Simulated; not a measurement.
# InAs monolayer under uniaxial strain along the armchair direction, normal to a, with the width clamped, part 2 of 2

Aim: how do the optical modes of InAs monolayer shift and split under this strain?

DFT PBE, scalar-relativistic, plane waves, PAW; PAW set soft_1.

So far. Step 3 (Tight relaxation): The largest force component left is 0.11 meV/Å, within the tolerances set.

## (4) Zone-centre response at rest

The force constants come from the linear response of the density to a displacement.

The modes at rest are the reference of the series.

File input.yaml:

```yaml
crystal:
  lattice:
    - [4.3608525698, 0.0, 0.0]
    - [-2.1804262849, 3.7766091076, 0.0]
    - [0.0, 0.0, 25.0]
  atoms:
    - { symbol: In, position: [0.3333333333, 0.6666666667, 0.4131271892] }
    - { symbol: As, position: [0.6666666667, 0.3333333333, 0.3868728108] }
  periodic: [true, true, false]
kpoints:
  mp_grid: { grid: [9, 9, 1] }
hamiltonian:
  xc: pbe
  pseudopotentials: { kind: paw, paw: { folder: soft_1 } }
scf:
  occupations: { method: fixed }
output:
  eigenvalues: true
phonons:
  method: dfpt
```

Started as:

```
> dft run input.yaml --threads 8 --pin off --max-ram 16384MiB --backend cpu --events-out ev --progress --plain --runs-dir out
```

Numbers of over 12 decimals in the logs are rounded to 6 here.

The program printed:

```text
[...]
Crystal: 2 atoms, lattice volume = 411.731 Å³
Basis set: ecut = 420 eV, 8105 PW (Γ), exchange–correlation on 60×60×360 points (8 copies of the dense FFT grid, shifted against one another)
Bands: 18, of which v1, the nominal top of the filled ones, is band 14 counted from 1 (13 counted from 0)
Symmetry: 6 space group operations
k-points: 25 of 81 (irreducible under 2 space group operations, time reversal used)
[...]
SCF iter   1: F=—  HF=-10454.174548 eV  |F-HF|=—  |Δ(HF+E_count)|=         —  Δρ=1.25e-2  dr2=1.77e0  ethr=3.10e-3  ⟨swp⟩=5.7  Hψ=2287  notcnv=0  defer=48
[...]
SCF iter  12: F=-10453.740447 eV  HF=-10453.740447 eV  |F-HF|=2.91e-11  |Δ(HF+E_count)|=  2.91e-11  Δρ=4.24e-8  dr2=3.98e-11  ethr=1.00e-12  ⟨swp⟩=8.0  Hψ=2246  notcnv=0
SCF 1 converged in 12 iterations: F = -10453.740447 eV  dr2 = 3.98e-11
[...]
DFPT response loops at Γ: preconditioner auto → none (the input reference at scf.mixing.eps_inf says where Resta's filter doesn't serve); β = 0.50; Broyden in place of MSR1
SCF converged after 12 iterations
Free energy (F): -10453.740447 eV
[...]
Internal energy: -10453.740447 eV  (E = F + TS)
E sigma→0 (E₀):  -10453.740447 eV
Fermi energy:    -5.039179 eV
[...]
--- Band table (eV; the first three rows and the last of 25) ---
  k-point 0: bands = [... 10 lower, -15.3721, -7.2620, -5.0472, -5.0472, -4.2482, -1.7963 (-1.7964°), -0.2466, -0.0640]
  k-point 1: bands = [... 10 lower, -15.2803, -7.4081, -5.8771, -5.2349, -3.3641, -1.6818 (-1.6818°), -0.3399, -0.1147]
  k-point 2: bands = [... 10 lower, -15.0228, -8.1994, -6.1607, -5.6372, -2.8160, -1.6682 (-1.6682°), -0.2320, 0.2612]
  k-point 24: bands = [... 10 lower, -14.4883, -9.4847, -6.8639, -5.5691, -2.7684, -0.6034 (-0.6034°), -0.1278, 0.8770]
  ° read free of the cell's end (the report's vacuum.weakly_bound_levels)
--- Phonons (Γ-DFPT): 4 representative perturbations + reference, on 25 of 81 k-points (Σ response iterations 18) ---
  k mesh reduced under 2 symmetry operations, with k and −k counted as one. Each operation leaves every solved perturbation unchanged. A smaller set is not used because it would not reduce the number of displacements times k-points to solve
  ASR residual: 8.628e-5 → 0.000e0 eV/Å²; symmetrization residual: 9.154e-5 eV/Å²
  ASR residual per site (eV/Å²): 2.18e-5 8.63e-5
  Γ frequencies (cm⁻¹): 0.00 0.00 0.00 120.00 222.48 222.48
  non-analytic LO–TO correction: not included (Born effective charges unavailable; polar crystals: no LO–TO splitting at Γ)
```

It took 11 s on 8 threads of INTEL XEON PLATINUM 8581C at 2.30GHz (Emerald Rapids), shared host; peak memory 1.4 GiB.

The column dr2 measures how far the density is from self-consistency, as an energy; F and HF (Harris–Foulkes) agree once it is small.

This step gave:

| Property | Result |
| --- | --- |
| sum-rule residual before enforcement | 8.63e-5 eV/Å² |
| point group | 3m |
| highest optical mode at the zone centre (no LO-TO term) | 222.5 cm⁻¹ |
| lowest optical zone-centre mode | 120 cm⁻¹ |

Without the LO-TO term. Patterns of degenerate modes are one choice out of their space. Modes at Γ, with each element's share of the kinetic energy:

| mode | frequency (cm⁻¹) | symmetry | In % | As % |
| --- | --- | --- | --- | --- |
| 1 | 0.0 | acoustic | 61 | 39 |
| 2 | 0.0 | acoustic | 61 | 39 |
| 3 | 0.0 | acoustic | 61 | 39 |
| 4 | 120.0 | A1 | 39 | 61 |
| 5 | 222.5 | E | 39 | 61 |
| 6 | 222.5 | E | 39 | 61 |

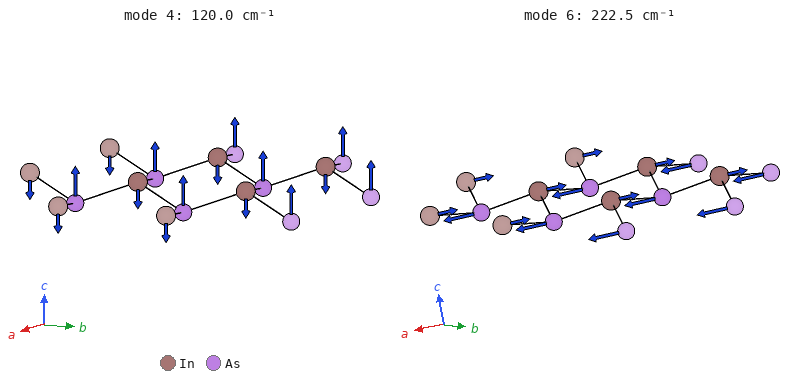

Displacement patterns of modes 4 and 6 at Γ; arrows are exaggerated. 2×2×1 cells are drawn. Some periodic images of atoms are drawn too.

Before it was imposed, the acoustic sum rule was missed by 8.6e-5 eV/Å². Small misses are needed for a sound result but don't prove that mesh and cutoff are converged. The lowest optical mode is real, 120 cm⁻¹.

## (5) Relaxation of a member: uniaxial strain of +5 % along the armchair direction, normal to a, with the width clamped

The cell takes a uniaxial strain of +5 % along the armchair direction, normal to a, with the width clamped. The cell is held, and the atoms relax in it.

input.yaml, the sections that differ from step 4:

```yaml
crystal:
  lattice:
    - [4.3608525698, 0.0, 0.0]
    - [-2.1804262849, 3.9654395631, 0.0]
    - [0.0, 0.0, 25.0]
  atoms:
    - { symbol: In, position: [0.3354719337, 0.6709438674, 0.4122315503] }
    - { symbol: As, position: [0.6645280663, 0.3290561326, 0.3877684497] }
  periodic: [true, true, false]
scf:
  occupations: { method: gaussian, width: 0.02 }
output:
  forces: true
  stress: true
  eigenvalues: true
relax:
  adjacent_minimum: "off"
  f_tol: 0.001
  max_steps: 60
# kpoints, hamiltonian: as in step 4
# phonons: removed
```

The program printed:

```text
[...]
° read free of the cell's end (the report's vacuum.weakly_bound_levels)
--- Relaxed structure (4 steps of the walk, 4 accepted, 0 SCFs on fresh bases) ---
  F+E_penalty+E_count = -10453.69484975 eV   max|allowed force component| = 2.611e-4 eV/Å
  cell:  # Å, volume = 432.3174 Å³
    - [4.3608525698, 0.0, 0.0]
    - [-2.1804262849, 3.9654395631, 0.0]
    - [0.0, 0.0, 25.0]
  atoms:
    - { symbol: In, position: [0.335893, 0.671785, 0.412054] }
    - { symbol: As, position: [0.664107, 0.328215, 0.387946] }
[key lines of the parts left out:]
SCF converged after 4 iterations
Free energy (F): -10453.694850 eV
Fermi energy:    -4.856060 eV
P = ½ c Tr σ = -1.1656 N/m
```

The job ended after 6.4 s (8 threads; peak memory 1 GiB; 44 s of CPU time).

Relaxation path:

| step | energy less that of the first step (eV) | largest force component (eV/Å) |
| --- | --- | --- |
| 1 | 0.0000 | 0.0431 |
| 2 | -0.0001 | 0.0250 |
| 3 | -0.0002 | 0.0002 |
| 4 | -0.0002 | 0.0003 |

The run keeps the 2 symmetry operations that it works with, so distortions that break them were not tested.

The relaxed structure:

```xyz
2
Lattice="4.3609 0.0000 0.0000 -2.1804 3.9654 0.0000 0.0000 0.0000 25.0000" Properties=species:S:1:pos:R:3
In    0.0000    2.6639   10.3014
As    2.1804    1.3015    9.6986
```

Numbers from this step:

| Item | Value |
| --- | --- |
| gap on the k-mesh | 0.3271 eV |
| area per atom | 8.646 Å² |

The largest force component left is 0.26 meV/Å.

## (6) Modes of this member: uniaxial strain of +5 % along the armchair direction, normal to a, with the width clamped

The zone-centre modes follow for uniaxial strain of +5 % along the armchair direction, normal to a, with the width clamped.

input.yaml, the sections that differ from step 5:

```yaml
crystal:
  lattice:
    - [4.3608525698, 0.0, 0.0]
    - [-2.1804262849, 3.9654395631, 0.0]
    - [0.0, 0.0, 25.0]
  atoms:
    - { symbol: In, position: [0.3358927346, 0.6717854693, 0.4120542687] }
    - { symbol: As, position: [0.6641072654, 0.3282145307, 0.3879457313] }
  periodic: [true, true, false]
scf:
  occupations: { method: fixed }
output:
  eigenvalues: true
phonons:
  method: dfpt
# kpoints, hamiltonian: as in step 5
# relax: removed
```

The program printed:

```text
zone centre: on kpoints.mp_grid the ground state, and the responses unless they are solved on pairs of k-points, stand on 25 of the mesh's 81 k-points, reduced under 2 symmetry operations, with k and −k counted as one. Each operation leaves every solved displacement unchanged or reverses it
[...]
Crystal: 2 atoms, lattice volume = 432.317 Å³
Basis set: ecut = 420 eV, 8513 PW (Γ), exchange–correlation on 64×64×360 points (8 copies of the dense FFT grid, shifted against one another)
Bands: 18, of which v1, the nominal top of the filled ones, is band 14 counted from 1 (13 counted from 0)
Symmetry: 2 space group operations
k-points: 25 of 81 (time reversal used)
[...]
SCF iter   1: F=—  HF=-10454.107025 eV  |F-HF|=—  |Δ(HF+E_count)|=         —  Δρ=1.19e-2  dr2=1.68e0  ethr=3.10e-3  ⟨swp⟩=5.8  Hψ=2257  notcnv=0  defer=48
[...]
SCF iter  12: F=-10453.694850 eV  HF=-10453.694850 eV  |F-HF|=3.64e-11  |Δ(HF+E_count)|=  1.09e-11  Δρ=3.25e-8  dr2=2.56e-11  ethr=1.00e-12  ⟨swp⟩=8.0  Hψ=2329  notcnv=0
SCF 1 converged in 12 iterations: F = -10453.694850 eV  dr2 = 2.56e-11
[...]
SCF converged after 12 iterations
Free energy (F): -10453.694850 eV
[...]
Internal energy: -10453.694850 eV  (E = F + TS)
E sigma→0 (E₀):  -10453.694850 eV
Fermi energy:    -5.020038 eV
[...]
--- Band table (eV; the first three rows and the last of 25) ---
  k-point 0: bands = [... 10 lower, -15.2576, -7.1947, -5.3867, -5.0705, -4.6929, -1.7258 (-1.7259°), -0.3693, -0.2292]
  k-point 1: bands = [... 10 lower, -15.1819, -7.4755, -6.0329, -5.2275, -3.7577, -1.6551 (-1.6551°), -0.5845, -0.0927]
  k-point 2: bands = [... 10 lower, -14.9714, -8.3922, -6.1085, -5.5687, -2.9931, -1.7019 (-1.7018°), -0.4962, 0.1657]
  k-point 24: bands = [... 10 lower, -14.4475, -9.4854, -6.9206, -5.4776, -2.8520, -1.2530, -0.4632, 0.7581]
  ° read free of the cell's end (the report's vacuum.weakly_bound_levels)
[...]
ASR residual: 5.799e-5 → 0.000e0 eV/Å²; symmetrization residual: 5.753e-5 eV/Å²
  ASR residual per site (eV/Å²): 5.80e-5 2.32e-5
  Γ frequencies (cm⁻¹): 0.00 0.00 0.00 113.73 200.99 206.11
[...]
```

Elapsed: 13 s, on 8 threads; peak memory 1.5 GiB.

Numbers from this step:

| Item | Value |
| --- | --- |
| sum-rule residual before enforcement | 5.80e-5 eV/Å² |
| point group | m |
| highest optical mode at the zone centre (no LO-TO term) | 206.1 cm⁻¹ |
| lowest optical zone-centre mode | 113.7 cm⁻¹ |

Without the LO-TO term. Patterns of degenerate modes are one choice out of their space. Modes at Γ, with each element's share of the kinetic energy:

| mode | frequency (cm⁻¹) | symmetry | In % | As % |
| --- | --- | --- | --- | --- |
| 1 | 0.0 | acoustic | 61 | 39 |
| 2 | 0.0 | acoustic | 61 | 39 |
| 3 | 0.0 | acoustic | 61 | 39 |
| 4 | 113.7 | A' | 39 | 61 |
| 5 | 201.0 | A' | 39 | 61 |
| 6 | 206.1 | A'' | 39 | 61 |

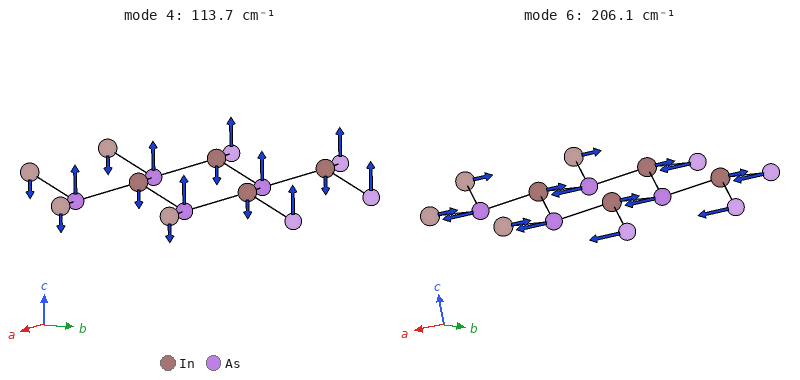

Displacement patterns of modes 4 and 6 at Γ; arrows are exaggerated. 2×2×1 cells are drawn. Some periodic images of atoms are drawn too.

The lowest optical mode is real, 114 cm⁻¹, and the highest lies at 206.1 cm⁻¹.

Between step 4 and this run (strain 5 %) the value for the highest optical mode at the zone centre (no LO-TO term) moves from 222 cm⁻¹ to 206 cm⁻¹ (-7 %).

## (7) Relaxation of a member: uniaxial strain of -3 % along the armchair direction, normal to a, with the width clamped

The cell takes a uniaxial strain of -3 % along the armchair direction, normal to a, with the width clamped. The cell is held, and the atoms relax in it.

input.yaml, the sections that differ from step 6:

```yaml
crystal:
  lattice:
    - [4.3608525698, 0.0, 0.0]
    - [-2.1804262849, 3.6633108343, 0.0]
    - [0.0, 0.0, 25.0]
  atoms:
    - { symbol: In, position: [0.3320047504, 0.6640095009, 0.4136778374] }
    - { symbol: As, position: [0.6679952496, 0.3359904991, 0.3863221626] }
  periodic: [true, true, false]
scf:
  occupations: { method: gaussian, width: 0.02 }
output:
  forces: true
  stress: true
  eigenvalues: true
relax:
  adjacent_minimum: "off"
  f_tol: 0.001
  max_steps: 60
# kpoints, hamiltonian: as in step 6
# phonons: removed
```

The program printed:

```text
[...]
Crystal: 2 atoms, lattice volume = 399.379 Å³
Basis set: ecut = 420 eV, 7809 PW (Γ), exchange–correlation on 60×60×360 points (8 copies of the dense FFT grid, shifted against one another)
Bands: 18, of which v1, the nominal top of the filled ones, is band 14 counted from 1 (13 counted from 0)
Symmetry: 2 space group operations
[...]
° read free of the cell's end (the report's vacuum.weakly_bound_levels)
--- Relaxed structure (4 steps of the walk, 4 accepted, 0 SCFs on fresh bases) ---
  F+E_penalty+E_count = -10453.72264211 eV   max|allowed force component| = 5.101e-4 eV/Å
  cell:  # Å, volume = 399.3790 Å³
    - [4.3608525698, 0.0, 0.0]
    - [-2.1804262849, 3.6633108343, 0.0]
    - [0.0, 0.0, 25.0]
  atoms:
    - { symbol: In, position: [0.331273, 0.662546, 0.413979] }
    - { symbol: As, position: [0.668727, 0.337454, 0.386021] }
[key lines of the parts left out:]
SCF converged after 4 iterations
Free energy (F): -10453.722642 eV
Fermi energy:    -4.370280 eV
P = ½ c Tr σ = 0.8310 N/m
```

Run time: 5.9 s. Hardware: 8 threads; peak memory 0.99 GiB; 41 s of CPU time.

Step by step:

| step | energy less that of the first step (eV) | largest force component (eV/Å) |
| --- | --- | --- |
| 1 | 0.0000 | 0.1009 |
| 2 | -0.0008 | 0.0350 |
| 3 | -0.0008 | 0.0005 |
| 4 | -0.0008 | 0.0005 |

The run keeps the 2 symmetry operations that it works with, so distortions that break them were not tested.

Final coordinates:

```
In As
1.0
     4.36085    0.00000    0.00000
    -2.18043    3.66331    0.00000
     0.00000    0.00000   25.00000
In As
1 1
Direct
  0.33127 0.66255 0.41398
  0.66873 0.33745 0.38602
```

This step gave:

- gap on the k-mesh: 0.8367 eV
- area per atom: 7.988 Å²

The largest force component left is 0.51 meV/Å.

## (8) Zone-centre modes of the member: uniaxial strain of -3 % along the armchair direction, normal to a, with the width clamped

The zone-centre modes follow for uniaxial strain of -3 % along the armchair direction, normal to a, with the width clamped.

input.yaml, the sections that differ from step 7:

```yaml
crystal:
  lattice:
    - [4.3608525698, 0.0, 0.0]
    - [-2.1804262849, 3.6633108343, 0.0]
    - [0.0, 0.0, 25.0]
  atoms:
    - { symbol: In, position: [0.3312729368, 0.6625458736, 0.4139788455] }
    - { symbol: As, position: [0.6687270632, 0.3374541264, 0.3860211545] }
  periodic: [true, true, false]
scf:
  occupations: { method: fixed }
output:
  eigenvalues: true
phonons:
  method: dfpt
# kpoints, hamiltonian: as in step 7
# relax: removed
```

The program printed:

```text
[...]
Crystal: 2 atoms, lattice volume = 399.379 Å³
Basis set: ecut = 420 eV, 7809 PW (Γ), exchange–correlation on 60×60×360 points (8 copies of the dense FFT grid, shifted against one another)
Bands: 18, of which v1, the nominal top of the filled ones, is band 14 counted from 1 (13 counted from 0)
Symmetry: 2 space group operations
k-points: 25 of 81 (time reversal used)
[...]
k-point 2: bands = [... 10 lower, -15.0342, -8.0611, -6.1646, -5.6564, -2.7313, -1.6655 (-1.6655°), -0.0940, 0.3435]
  k-point 24: bands = [... 10 lower, -14.4957, -9.4605, -6.7869, -5.6227, -2.7554, -0.1713 (-0.1713°), 0.0298, 0.9608]
  ° read free of the cell's end (the report's vacuum.weakly_bound_levels)
[...]
ASR residual: 9.539e-5 → 0.000e0 eV/Å²; symmetrization residual: 4.190e-5 eV/Å²
  ASR residual per site (eV/Å²): 4.03e-5 9.54e-5
  Γ frequencies (cm⁻¹): 0.00 0.00 0.00 125.68 231.82 231.86
[...]
[key lines of the parts left out:]
SCF converged after 11 iterations
Free energy (F): -10453.722642 eV
Fermi energy:    -4.788628 eV
```

The job ended after 12 s (8 threads; peak memory 1.4 GiB).

Numbers from this step:

```yaml
sum_rule_residual_before_enforcement: 9.54e-5 eV/Å²
highest_optical_mode_at_the_zone_centre_no_lo_to_term: 231.9 cm⁻¹
lowest_optical_zone_centre_mode: 125.7 cm⁻¹
```

Without the LO-TO term. Patterns of degenerate modes are one choice out of their space. The modes at Γ (shares of kinetic energy by element, %):

| mode | frequency (cm⁻¹) | symmetry | In % | As % |
| --- | --- | --- | --- | --- |
| 1 | 0.0 | acoustic | 61 | 39 |
| 2 | 0.0 | acoustic | 61 | 39 |
| 3 | 0.0 | acoustic | 61 | 39 |
| 4 | 125.7 | A' | 39 | 61 |
| 5 | 231.8 | A' | 39 | 61 |
| 6 | 231.9 | A'' | 39 | 61 |

The lowest optical mode is real, 126 cm⁻¹, and the highest lies at 231.9 cm⁻¹.

For the highest optical mode at the zone centre (no LO-TO term), step 4 gave 222 cm⁻¹; this run, with strain -3 %, gives 232 cm⁻¹ (+4 %).

## (9) The series together

The members are set side by side, also those not shown above.

Energies are extrapolated to zero smearing, and E0 is that at rest; the cell is clamped and the atoms are relaxed. State of the crystal along the series:

| strain (%) | E - E0 (meV/atom) | gap on mesh (eV) |
| --- | --- | --- |
| -3 | 8.902 | 0.8367 |
| -2 | 3.933 | 0.8274 |
| -1 | 0.9789 | 0.8147 |
| 0 | 0 | 0.7909 |
| 1 | 0.9474 | 0.6917 |
| 2 | 3.766 | 0.5953 |
| 3 | 8.397 | 0.5022 |
| 4 | 14.76 | 0.4126 |
| 5 | 22.8 | 0.3271 |

Optical modes are counted from below at rest and tracked from member to member by their patterns, and modes that stay within 0.3 cm⁻¹ of each other stand once; labels, where given, are those at rest, then, where named, those of the strained cell; the cell is clamped and the atoms are relaxed. Optical modes along the series:

| strain (%) | optical mode 1 A1 to A' (cm⁻¹) | optical mode 2 E to A' single part (cm⁻¹) | optical mode 3 E to A'' single part (cm⁻¹) |
| --- | --- | --- | --- |
| -3 | 125.7 | 231.8 | 231.9 |
| -2 | 123.6 | 229.1 | 228.8 |
| -1 | 121.7 | 225.9 | 225.7 |
| 0 | 120 | 222.5 | 222.5 |
| 1 | 118.4 | 218.8 | 219.2 |
| 2 | 117 | 214.7 | 216 |
| 3 | 115.7 | 210.4 | 212.7 |
| 4 | 114.7 | 205.8 | 209.4 |
| 5 | 113.7 | 201 | 206.1 |

Value and slope at zero strain of a cubic (a lower polynomial where under five rows exist) through the rows within 2 % of rest. Slopes at rest:

| mode | frequency (cm⁻¹) | shift per percent of strain (cm⁻¹) |
| --- | --- | --- |
| optical mode 1 A1 to A' | 120 | -1.66 |
| optical mode 2 E to A' single part | 222.5 | -3.59 |
| optical mode 3 E to A'' single part | 222.5 | -3.22 |

## (10) Results

* members: 9
* highest optical mode at the zone centre (no LO-TO term), at rest: 222.5 cm⁻¹
* optical mode 1 A1 to A', shift per percent: -1.66 cm⁻¹
* optical mode 2 E to A' single part, shift per percent: -3.59 cm⁻¹
* optical mode 3 E to A'' single part, shift per percent: -3.22 cm⁻¹

**Reading.** The strain lowers the symmetry: the level at 222.5 cm⁻¹ splits, into 201.0 and 206.1 cm⁻¹ at +5 %. The fastest shift in the table of slopes is -3.6 cm⁻¹ for each percent (optical mode 2 E to A' single part). The width is clamped, so the contraction across the strain that a free sheet shows is left out. These are harmonic frequencies at zero temperature: anharmonic shifts, linewidths and thermal expansion are left out. The starting cell was built on a prototype and not taken from a measurement. Only the zone centre was solved, so an instability at another wavevector cannot show here. In a sheet the LO-TO splitting vanishes at the zone centre, so no such term is missing here.

[Logs are printed without paths, hosts, clocks, repeated set-up lines and the standing remarks that a program may print on its own settings, such as how far it seeks lower states.]

[Hosts, paths, dates, database ids (printed as entryN), source tags and the programs' standing remarks are cut or masked in the printed files.]
